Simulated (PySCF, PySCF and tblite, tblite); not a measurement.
# C₄H₁₁NSi: a path driven as pyramidal inversion, and NMR exchange, part 2 of 2

PySCF and tblite. Atoms count from 0. The steps go on from the part before.

## 9. Kinetics and line shapes

What the job is given:

```
{"job": {"smiles": "[SiH3]CC1CCN1", "charge": 0, "mult": 1, "motion": "inversion", "what": "nitrogen in a small ring", "atoms": [5], "drives": [{"terms": [["t", [16, 4, 2, 5], 0.3333333333333333], ["t", [4, 2, 16, 5], 0.3333333333333333], ["t", [2, 16, 4, 5], 0.3333333333333333]], "neg": true, "n": 8}], "study": "path", "level": {"kind": "nmr", "xc": "PBE0", "basis": "pcSseg-1", "solvent": "tetrahydrofuran"}, "fields": [80, 500, 900], "first": 4, "seed": 572, "kind": "path"}, "charge": 0, "multiplicity": 1}
Si     2.420245    -0.436300     0.104534
C      0.826230     0.008455    -0.831278
C     -0.209867     0.709237     0.035348
C     -0.948139    -0.203148     1.028687
C     -2.167908    -0.072467     0.108730
N     -1.493804     1.005113    -0.618220
H      3.348978    -1.067694    -0.835330
H      2.129373    -1.368867     1.195266
H      3.014152     0.784679     0.650120
H      0.378894    -0.891309    -1.261834
H      1.073635     0.665733    -1.669427
H      0.223120     1.617680     0.469625
H     -1.091525     0.239799     2.010061
H     -0.540255    -1.205337     1.134175
H     -2.373691    -0.975445    -0.477311
H     -3.096176     0.262914     0.576874
H     -1.500261     0.938988    -1.629930
```

Standard output:

```text
stationary points (kcal/mol above the start)
  n  kind          group   xTB      DFT    lowest mode
  0  minimum      C1       0.00     0.00      76.0
  1  saddle       C1       5.24     5.71    -611.3
  2  minimum      C1       0.13    -0.95      75.8

GFN2-xTB energies: T/K, barrier G, reaction G (kcal/mol), k forward, k back (1/s)
 150.00     4.13     0.04   2.96e+06   3.41e+06
 200.00     4.15     0.04   1.23e+08   1.36e+08
 250.00     4.16     0.04    1.2e+09   1.29e+09
 298.15     4.18     0.03   5.35e+09   5.67e+09
 350.00     4.21     0.03   1.72e+10    1.8e+10
 400.00     4.24     0.03   4.03e+10   4.17e+10
 500.00     4.32     0.02   1.35e+11   1.37e+11

PBE0/pcSseg-1 + D3(BJ), IEF-PCM tetrahydrofuran energies: T/K, barrier G, reaction G (kcal/mol), k forward, k back (1/s)
 150.00     4.60    -1.04   6.14e+05   1.84e+04
 200.00     4.62    -1.05   3.77e+07   2.71e+06
 250.00     4.63    -1.05   4.66e+08   5.64e+07
 298.15     4.65    -1.05   2.43e+09   4.11e+08
 350.00     4.68    -1.06   8.78e+09   1.92e+09
 400.00     4.71    -1.06   2.24e+10   5.89e+09
 500.00     4.79    -1.07   8.44e+10   2.87e+10
```

Barriers by level (kcal/mol; entropies in cal/(mol K)). Zero-point and thermal terms come from xTB in every row. ΔG‡ leaves symmetry out; the rate counts one path; effective ΔG‡, where given, is the barrier that would give that rate by Eyring's equation alone:

| level | ΔE‡ | with zero-point | ΔH‡ | ΔS‡ | ΔG‡ (298 K) | ΔE of reaction | k at 298 K (1/s) | effective ΔG‡ |
| --- | --- | --- | --- | --- | --- | --- | --- | --- |
| GFN2-xTB | 5.24 | 4.11 | 4.01 | -0.6 | 4.18 | 0.13 | 5.4e+09 | 4.18 |
| PBE0/pcSseg-1 + D3(BJ), IEF-PCM tetrahydrofuran | 5.71 | 4.58 | 4.48 | -0.6 | 4.65 | -0.95 | 2.4e+09 | 4.65 |

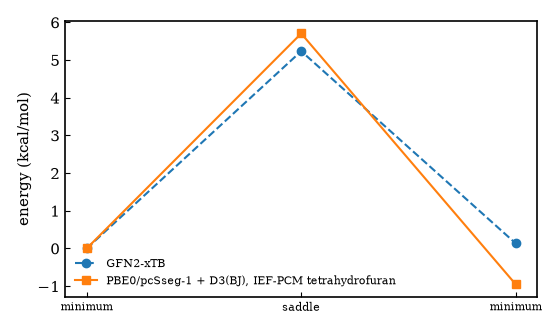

The xTB stationary points, at both levels.

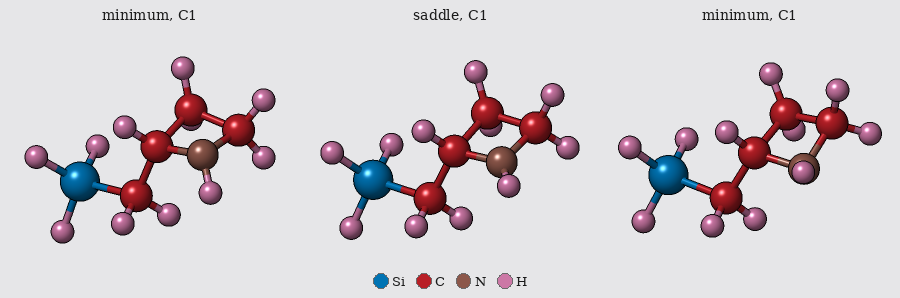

The stationary points in order.

Sites that the driver pairs across this motion, and where their lines would merge (no couplings; faster rotations or exchange between molecules can average them sooner):

| nucleus | sites: shielding (ppm) | proton frequency (MHz) | spread (Hz) | coalescence (K) | lines at 298 K |
| --- | --- | --- | --- | --- | --- |
| 13C | C1: 166.5; C1 (end): 162.7 | 900 | 865 | not given | – |
| 1H | H16: 31.03; H16 (end): 30.22 | 900 | 726 | not given | – |
| 13C | C3: 160.3; C3 (end): 158.4 | 900 | 428 | not given | – |
| 1H | H14: 27.79; H14 (end): 28.24 | 900 | 402 | not given | – |
| 13C | C4: 141.2; C4 (end): 142.8 | 900 | 360 | not given | – |
| 1H | H12: 29.12; H12 (end): 29.45 | 900 | 295 | not given | – |
| 29Si | Si0: 428.6; Si0 (end): 429.9 | 900 | 245 | not given | – |
| 15N | N5: 215.3; N5 (end): 212.7 | 900 | 230 | not given | – |

A dash: the driver gave no coalescence for this row (it judged the minor form too scarce).

Rows that set an atom against itself at the end compare its shielding in the two forms.

## 10. Shieldings, start: PBE0/pcSseg-1 in tetrahydrofuran

What the job is given:

```
{"job": {"kind": "nmr", "xc": "PBE0", "basis": "pcSseg-1", "solvent": "tetrahydrofuran", "grid": 0, "pop": false}, "charge": 0, "multiplicity": 1}
Si     2.420245    -0.436300     0.104534
C      0.826230     0.008455    -0.831278
C     -0.209867     0.709237     0.035348
C     -0.948139    -0.203148     1.028687
C     -2.167908    -0.072467     0.108730
N     -1.493804     1.005113    -0.618220
H      3.348978    -1.067694    -0.835330
H      2.129373    -1.368867     1.195266
H      3.014152     0.784679     0.650120
H      0.378894    -0.891309    -1.261834
H      1.073635     0.665733    -1.669427
H      0.223120     1.617680     0.469625
H     -1.091525     0.239799     2.010061
H     -0.540255    -1.205337     1.134175
H     -2.373691    -0.975445    -0.477311
H     -3.096176     0.262914     0.576874
H     -1.500261     0.938988    -1.629930
```

Standard output:

```text
final grid: 13856 points
cycle   1  E = -502.7580788315  dE =  5.352e-01  |g| = 3.817e-01  |ddm| = 3.548e+00
cycle   2  E = -502.7507867948  dE =  7.292e-03  |g| = 4.301e-01  |ddm| = 7.647e-01
cycle   3  E = -502.7953431893  dE = -4.456e-02  |g| = 4.308e-02  |ddm| = 4.096e-01
cycle   4  E = -502.7956622960  dE = -3.191e-04  |g| = 1.629e-02  |ddm| = 4.428e-02
cycle   5  E = -502.7957127609  dE = -5.046e-05  |g| = 6.057e-03  |ddm| = 1.667e-02
cycle   6  E = -502.7957206557  dE = -7.895e-06  |g| = 8.645e-04  |ddm| = 5.428e-03
cycle   7  E = -502.7957208124  dE = -1.567e-07  |g| = 3.004e-04  |ddm| = 9.816e-04
cycle   8  E = -502.7957208334  dE = -2.093e-08  |g| = 4.470e-05  |ddm| = 3.046e-04
cycle   9  E = -502.7957208340  dE = -5.982e-10  |g| = 5.828e-06  |ddm| = 8.859e-05
converged SCF energy = -502.7957208340

GIAO shielding tensors (ppm)
atom      isotropic    diamagn.    paramagn.     s11        s22        s33       span
  0 Si     428.491     879.609    -451.118    404.589    413.850    467.035     62.447
  1 C      166.525     252.374     -85.849    150.241    160.974    188.360     38.119
  2 C      127.061     246.038    -118.977    109.315    115.857    156.011     46.697
  3 C      160.292     249.910     -89.618    143.640    156.053    181.182     37.543
  4 C      141.268     248.329    -107.061    119.614    129.953    174.236     54.622
  5 N      214.872     324.961    -110.089    163.231    216.058    265.326    102.095
  6 H       27.978      28.480      -0.502     24.667     25.616     33.651      8.984
  7 H       28.035      29.214      -1.179     24.368     27.267     32.469      8.101
  8 H       28.150      29.092      -0.941     24.751     26.184     33.516      8.765
  9 H       30.394      32.347      -1.953     26.613     29.780     34.788      8.175
 10 H       30.503      31.340      -0.837     25.953     29.017     36.540     10.587
 11 H       27.847      32.270      -4.423     22.972     28.743     31.827      8.855
 12 H       29.087      30.682      -1.595     25.904     27.113     34.244      8.340
 13 H       29.942      31.646      -1.704     26.747     29.003     34.076      7.329
 14 H       27.763      30.197      -2.434     24.918     25.640     32.730      7.811
 15 H       28.019      28.640      -0.622     24.391     25.515     34.149      9.758
 16 H       30.961      34.109      -3.148     24.890     29.116     38.876     13.985
```

Wall time 12 s (1 thread of Arm Neoverse V1, shared host); peak memory 0.85 GiB.

This run: HOMO -6.29 eV, LUMO 1.03 eV; dipole 1.51 D.

The input is unsound on purpose (integration grid far too coarse), so these values are not to be used.

## 11. Single-point energy, saddle of leg 1: PBE0/pcSseg-1 in tetrahydrofuran

What the job is given:

```
{"job": {"kind": "sp", "xc": "PBE0", "basis": "pcSseg-1", "solvent": "tetrahydrofuran", "grid": 0, "pop": false}, "charge": 0, "multiplicity": 1}
Si     2.458695    -0.401275     0.160566
C      0.901899    -0.040662    -0.864711
C     -0.210990     0.628175    -0.062898
C     -0.938084    -0.264627     0.962557
C     -2.227539    -0.049386     0.152469
N     -1.465980     0.764507    -0.746997
H      3.480314    -0.981642    -0.713502
H      2.154500    -1.343376     1.239710
H      2.964537     0.845295     0.739379
H      0.509996    -0.961353    -1.301934
H      1.159801     0.613593    -1.701052
H      0.169664     1.573520     0.359485
H     -0.965091     0.130270     1.974230
H     -0.585603    -1.292262     0.980394
H     -2.655644    -0.959726    -0.291773
H     -3.026567     0.481182     0.690071
H     -1.723907     1.257768    -1.575992
```

Standard output:

```text
final grid: 13856 points
cycle   1  E = -502.7471035789  dE =  5.980e-01  |g| = 3.955e-01  |ddm| = 3.567e+00
cycle   2  E = -502.7335761827  dE =  1.353e-02  |g| = 4.720e-01  |ddm| = 7.800e-01
cycle   3  E = -502.7867778133  dE = -5.320e-02  |g| = 3.620e-02  |ddm| = 4.465e-01
cycle   4  E = -502.7869640839  dE = -1.863e-04  |g| = 2.033e-02  |ddm| = 4.243e-02
cycle   5  E = -502.7870515491  dE = -8.747e-05  |g| = 4.159e-03  |ddm| = 1.869e-02
cycle   6  E = -502.7870551053  dE = -3.556e-06  |g| = 9.199e-04  |ddm| = 4.031e-03
cycle   7  E = -502.7870552924  dE = -1.871e-07  |g| = 2.458e-04  |ddm| = 9.967e-04
cycle   8  E = -502.7870553063  dE = -1.393e-08  |g| = 3.303e-05  |ddm| = 2.592e-04
cycle   9  E = -502.7870553066  dE = -3.013e-10  |g| = 5.511e-06  |ddm| = 5.994e-05
converged SCF energy = -502.7870553066
```

Run time: 5.5 s. Hardware: 1 thread of Arm Neoverse V1, shared host; peak memory 0.59 GiB.

In short: HOMO -5.63 eV, LUMO 1.13 eV; dipole 0.89 D.

The input is unsound on purpose (integration grid far too coarse), so these values are not to be used.

## 12. Shieldings, end: PBE0/pcSseg-1 in tetrahydrofuran

What the job is given:

```
{"job": {"kind": "nmr", "xc": "PBE0", "basis": "pcSseg-1", "solvent": "tetrahydrofuran", "grid": 0, "pop": false}, "charge": 0, "multiplicity": 1}
Si     2.468730    -0.340140     0.198488
C      0.942954    -0.078792    -0.901848
C     -0.235437     0.516923    -0.154820
C     -0.932962    -0.364197     0.894237
C     -2.247809     0.010261     0.200324
N     -1.482920     0.531509    -0.932481
H      3.549623    -0.891361    -0.620082
H      2.159179    -1.264399     1.291333
H      2.892608     0.942686     0.766837
H      0.622105    -1.022741    -1.344909
H      1.194095     0.582637    -1.733801
H      0.040519     1.500034     0.255133
H     -0.827749    -0.059108     1.931923
H     -0.680281    -1.415912     0.791438
H     -2.909639    -0.812251    -0.080572
H     -2.825380     0.760812     0.753091
H     -1.777591     1.422464    -1.314406
```

Standard output:

```text
final grid: 13856 points
cycle   1  E = -502.7585837282  dE =  5.397e-01  |g| = 3.886e-01  |ddm| = 3.557e+00
cycle   2  E = -502.7492090976  dE =  9.375e-03  |g| = 4.451e-01  |ddm| = 7.897e-01
cycle   3  E = -502.7972410572  dE = -4.803e-02  |g| = 4.205e-02  |ddm| = 4.379e-01
cycle   4  E = -502.7975271653  dE = -2.861e-04  |g| = 1.895e-02  |ddm| = 4.333e-02
cycle   5  E = -502.7975999460  dE = -7.278e-05  |g| = 5.177e-03  |ddm| = 1.835e-02
cycle   6  E = -502.7976055509  dE = -5.605e-06  |g| = 9.710e-04  |ddm| = 4.740e-03
cycle   7  E = -502.7976057583  dE = -2.074e-07  |g| = 2.845e-04  |ddm| = 1.037e-03
cycle   8  E = -502.7976057772  dE = -1.884e-08  |g| = 3.147e-05  |ddm| = 2.909e-04
cycle   9  E = -502.7976057775  dE = -3.214e-10  |g| = 6.916e-06  |ddm| = 7.509e-05
converged SCF energy = -502.7976057775

GIAO shielding tensors (ppm)
atom      isotropic    diamagn.    paramagn.     s11        s22        s33       span
  0 Si     430.048     879.463    -449.414    405.716    416.042    468.387     62.670
  1 C      162.732     250.542     -87.810    144.871    154.191    189.133     44.261
  2 C      127.584     246.568    -118.984    100.700    127.414    154.636     53.936
  3 C      158.404     249.349     -90.945    143.992    150.451    180.769     36.777
  4 C      142.927     248.112    -105.184    120.065    137.536    171.182     51.116
  5 N      212.463     321.805    -109.342    172.137    199.388    265.866     93.729
  6 H       28.016      28.359      -0.343     24.683     25.535     33.832      9.149
  7 H       28.066      29.179      -1.113     24.443     27.359     32.397      7.955
  8 H       28.147      29.137      -0.990     24.728     26.333     33.381      8.653
  9 H       30.562      31.427      -0.865     27.087     29.842     34.758      7.671
 10 H       30.380      30.665      -0.285     26.132     28.765     36.242     10.110
 11 H       27.648      32.729      -5.081     23.985     28.867     30.093      6.108
 12 H       29.428      30.878      -1.450     26.101     27.615     34.567      8.466
 13 H       29.767      31.589      -1.823     27.104     29.049     33.146      6.043
 14 H       28.200      28.768      -0.568     24.409     25.419     34.772     10.363
 15 H       27.903      29.484      -1.581     24.982     25.756     32.969      7.987
 16 H       30.143      32.953      -2.810     23.693     27.574     39.163     15.469
```

It took 15 s on 1 thread of Arm Neoverse V1, shared host; peak memory 0.87 GiB.

Key values: HOMO -6.38 eV, LUMO 1.11 eV; dipole 1.54 D.

The input is unsound on purpose (integration grid far too coarse), so these values are not to be used.

## 13. Second level: PBE0/pcSseg-1 + D3(BJ), IEF-PCM tetrahydrofuran

What the job is given:

```
{"job": {"smiles": "[SiH3]CC1CCN1", "charge": 0, "mult": 1, "motion": "inversion", "what": "nitrogen in a small ring", "atoms": [5], "drives": [{"terms": [["t", [16, 4, 2, 5], 0.3333333333333333], ["t", [4, 2, 16, 5], 0.3333333333333333], ["t", [2, 16, 4, 5], 0.3333333333333333]], "neg": true, "n": 8}], "study": "path", "level": {"kind": "nmr", "xc": "PBE0", "basis": "pcSseg-1", "solvent": "tetrahydrofuran", "bad": "integration grid far too coarse", "grid": 0}, "fields": [80, 500, 900], "first": 4, "seed": 572, "kind": "pathvar"}, "charge": 0, "multiplicity": 1}
Si     2.420245    -0.436300     0.104534
C      0.826230     0.008455    -0.831278
C     -0.209867     0.709237     0.035348
C     -0.948139    -0.203148     1.028687
C     -2.167908    -0.072467     0.108730
N     -1.493804     1.005113    -0.618220
H      3.348978    -1.067694    -0.835330
H      2.129373    -1.368867     1.195266
H      3.014152     0.784679     0.650120
H      0.378894    -0.891309    -1.261834
H      1.073635     0.665733    -1.669427
H      0.223120     1.617680     0.469625
H     -1.091525     0.239799     2.010061
H     -0.540255    -1.205337     1.134175
H     -2.373691    -0.975445    -0.477311
H     -3.096176     0.262914     0.576874
H     -1.500261     0.938988    -1.629930
```

Standard output:

```text
stationary points (kcal/mol above the start)
  n  kind          group   xTB      DFT    lowest mode
  0  minimum      C1       0.00     0.00      76.0
  1  saddle       C1       5.24     5.54    -611.3
  2  minimum      C1       0.13    -1.07      75.8

GFN2-xTB energies: T/K, barrier G, reaction G (kcal/mol), k forward, k back (1/s)
 150.00     4.13     0.04   2.96e+06   3.41e+06
 200.00     4.15     0.04   1.23e+08   1.36e+08
 250.00     4.16     0.04    1.2e+09   1.29e+09
 298.15     4.18     0.03   5.35e+09   5.67e+09
 350.00     4.21     0.03   1.72e+10    1.8e+10
 400.00     4.24     0.03   4.03e+10   4.17e+10
 500.00     4.32     0.02   1.35e+11   1.37e+11

PBE0/pcSseg-1 + D3(BJ), IEF-PCM tetrahydrofuran energies: T/K, barrier G, reaction G (kcal/mol), k forward, k back (1/s)
 150.00     4.44    -1.16   1.06e+06   2.16e+04
 200.00     4.45    -1.16   5.69e+07   3.04e+06
 250.00     4.47    -1.17   6.48e+08   6.19e+07
 298.15     4.49    -1.17    3.2e+09   4.44e+08
 350.00     4.51    -1.17   1.11e+10   2.06e+09
 400.00     4.54    -1.18   2.75e+10   6.25e+09
 500.00     4.62    -1.19   9.95e+10   3.01e+10
```

This level is unsound on purpose: integration grid far too coarse. Its values are not to be used.

Barriers by level (kcal/mol; entropies in cal/(mol K)). Zero-point and thermal terms come from xTB in every row. ΔG‡ leaves symmetry out; the rate counts one path; effective ΔG‡, where given, is the barrier that would give that rate by Eyring's equation alone:

| level | ΔE‡ | with zero-point | ΔH‡ | ΔS‡ | ΔG‡ (298 K) | ΔE of reaction | k at 298 K (1/s) | effective ΔG‡ |
| --- | --- | --- | --- | --- | --- | --- | --- | --- |
| GFN2-xTB | 5.24 | 4.11 | 4.01 | -0.6 | 4.18 | 0.13 | 5.4e+09 | 4.18 |
| PBE0/pcSseg-1 + D3(BJ), IEF-PCM tetrahydrofuran | 5.54 | 4.41 | 4.31 | -0.6 | 4.49 | -1.07 | 3.2e+09 | 4.49 |

## 14. What came out

The summary covers parts 1 to 2.

| quantity | value |
| --- | --- |
| barrier (PBE0/pcSseg-1 + D3(BJ), IEF-PCM tetrahydrofuran) | ΔE‡ 5.7, ΔG‡(298 K) 4.7 kcal/mol |
| barrier (GFN2-xTB) | ΔE‡ 5.2 kcal/mol |
| rate at 298 K | 2.4e+09 s⁻¹ |
| end of the path | -0.9 kcal/mol from the start |

What this shows: DFT puts the top 5.7 kcal/mol above the start (xTB: 5.2); the rate from the DFT barrier is 2.4e+09 s⁻¹ at 298 K. An error of 1.4 kcal/mol changes that rate tenfold.
